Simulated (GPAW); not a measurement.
# Polarising 2H-VSe2 monolayer with a field along the normal

The dipole of the cell at several fields, atoms fixed. What does the strongest field give, and what length does the slope stand for?

How it was computed: GPAW 26.7.0, plane waves (400 eV), PAW setups, PBE, 12×12 mesh, a dipole layer in the vacuum; geometry relaxed without an applied field with GPAW. The cell's area is 9.68 Å², and e/ε0 = 180.95 V Å.

What came out, but for one run:

```tsv
field (V/Å)	dipole (e Å)
−0.2	−0.0590
−0.1	−0.0295
−0.05	−0.0147
0.05	0.0147
0.1	0.0295
0.2	0.0590
0.3	?
```

Q: What is the dipole at 0.3 V/Å?

**Working.** A line through the 6 points has the slope α = 0.295 e Å per V/Å and the intercept p₀ = 0.0000 e Å (r.m.s. residual 2.8e−05). At 0.3 V/Å it gives p = 0.0000 + 0.295 × 0.3 = 0.0885 e Å; the run gives 0.0885 e Å, so the response stays linear to 0.0 % of the induced part. Dividing by ε0 and the area: α/(ε0 A) = 0.295 × 180.95 / 9.68 = 5.51 Å, against 3.20 Å between the outer nuclei.

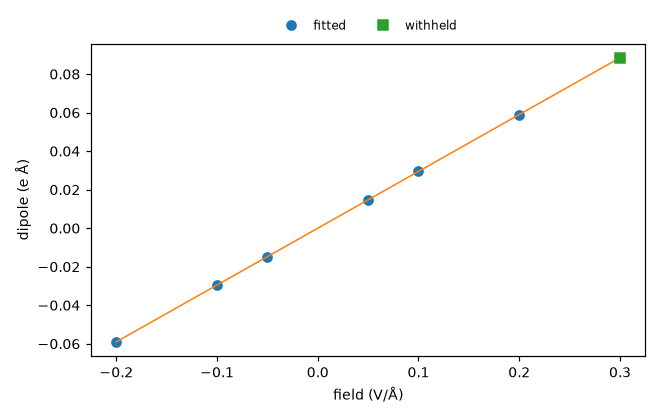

The line and the withheld run.

**Limits.** This is the electronic response alone; ions that move would add to it in polar layers. Spin-polarised runs started from parallel moments; another order may lie lower.

Wall times in the study that this comes from, which may hold more runs than are used here (GPAW, PBE, spin-polarised, VSe2, 3 atoms, k-mesh 12×12), all on 1 thread of Arm Neoverse V1, shared host:

| run | cutoff | runs | wall time |
| --- | --- | --- | --- |
| relaxation | 600 eV | 1 | 11 min |
| whole script | 400 eV | 8 | 57 s to 3.8 min each |

[Logs are printed without paths, hosts, clocks, repeated set-up lines and the standing remarks that a program may print on its own settings, such as how far it seeks lower states.]
